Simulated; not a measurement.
# B on Au(100): the work function

The potential energy of an electron, averaged over planes parallel to the surface, for a clean slab of Au(100) and one with B on its upper face (PBE). Zero is each slab's Fermi level.

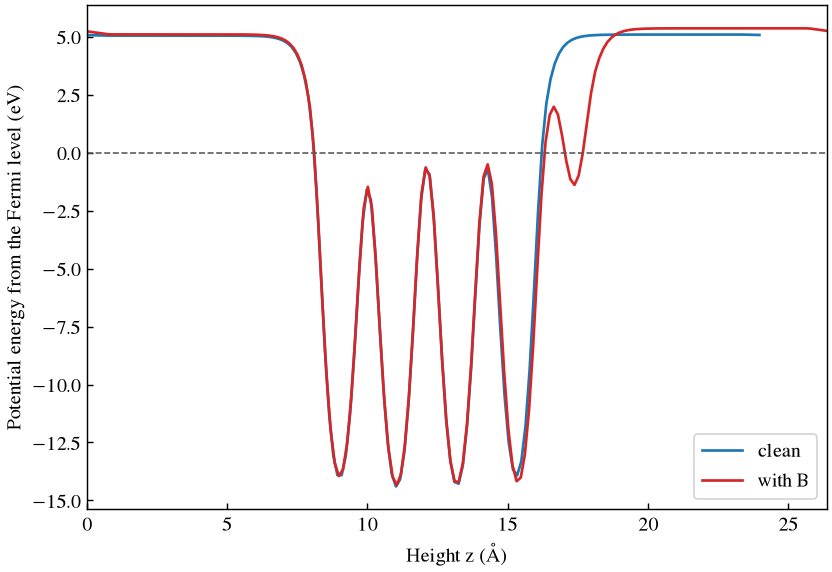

There is one B atom to 16.6 Å² of surface. B raises the work function of the covered face from 5.09 to 5.36 eV; the bare lower face of the same slab stays at 5.10 eV. A rise means that the layer carries a dipole with its negative end outwards, of 0.02 e Å for each adsorbate. The slopes at the cell's edges are the counter-step of the dipole correction.

Unless a measurement is named, the values are calculated.

Measured cost of the runs behind these results (PBE, cutoff 420 eV), all on 4 threads of Arm Neoverse V1, shared host:

| run | formula | atoms | k-mesh | wall time |
| --- | --- | --- | --- | --- |
| relaxation of atoms | Au | 4 | 10×10×1 | 13 s |
| relaxation of atoms and DOS | BAu8 | 18 | 5×5×1 | 3.5 min |
